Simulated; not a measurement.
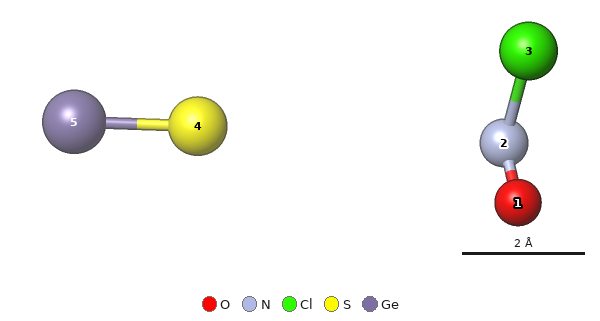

Fig. 1: The input geometry (ball-and-stick view, seen at a tilt; atoms are numbered from 1 in the order of the input). Sticks mark near contacts.

Run report: GeNSClO, single-point calculation

- system: GeNSClO, SMILES O=NCl.[S+]#[Ge-]
- method: BHLYP/def2-SVPD, RKS, dispersion D3(BJ)

## The input
```yaml
crystal:
  periodic: [false, false, false]
  atoms:
    - {symbol: O, position_ang: [2.006550, 0.289880, 0.198050]}
    - {symbol: N, position_ang: [1.233940, 0.405440, -0.662860]}
    - {symbol: Cl, position_ang: [0.543540, 2.062460, -0.848160]}
    - {symbol: S, position_ang: [-2.838070, -2.133870, 0.933510]}
    - {symbol: Ge, position_ang: [-4.453960, -3.180520, 1.596650]}
basis:
  gaussian:
    orbitals: def2-SVPD
hamiltonian:
  xc: {name: BHLYP}
  dispersion: d3bj
```

Launch command:
```bash
dft run in.yaml --threads 1 --pin off --max-ram 2610MiB --events-out events.jsonl --progress --plain --runs-dir runs
```

## What the program printed
```
Functional definition: BHLYP
  name "BHLYP"
  parameter a = 0.5
  exchange = (1 - a)*b88_x + a*exact_x
  correlation = lyp_c
1277 factors; integrals over basis functions are off by at most 6.2e-4 eV
mean field evaluation 1: about -83387.8736 eV, gradient 3.9e1 eV
mean field evaluation 2: about -83378.3654 eV, gradient 7.3e1 eV
mean field evaluation 4: about -83391.5564 eV, gradient 4.3e0 eV
mean field evaluation 8: about -83391.7260 eV, gradient 5.2e-1 eV
mean field evaluation 16: about -83391.7270 eV, gradient 2.6e-4 eV
mean field -83391.72704917 eV, -3064.5894441141 hartree, gradient 2.9e-5 eV, S^2 0.000000; 0 other end points of the search recorded, 0 dependent functions left out
reference -83391.72725691 eV, -3064.5894517484 hartree; 40, 40 occupied and 95, 95 virtual orbitals, 1277 factors
Total energy: -83391.87648321 eV, -3064.5949357139 hartree
```

## Results in brief

```json
{"quantity": "outcome", "value": "converged"}
{"quantity": "total energy", "value": "−3064.594936 hartree"}
{"quantity": "SCF energy", "value": "−3064.589452 hartree"}
{"quantity": "dispersion energy", "value": "−0.005484 hartree"}
{"quantity": "basis functions", "value": "135"}
{"quantity": "SCF solution under orbital rotations", "value": "stable"}
{"quantity": "hardware", "value": "1 thread of Intel Xeon @ 2.50GHz (Skylake/Cascade Lake), 189 GiB of memory available, shared host"}
{"quantity": "wall time", "value": "9.6 s"}
{"quantity": "peak memory", "value": "0.32 GiB"}
```
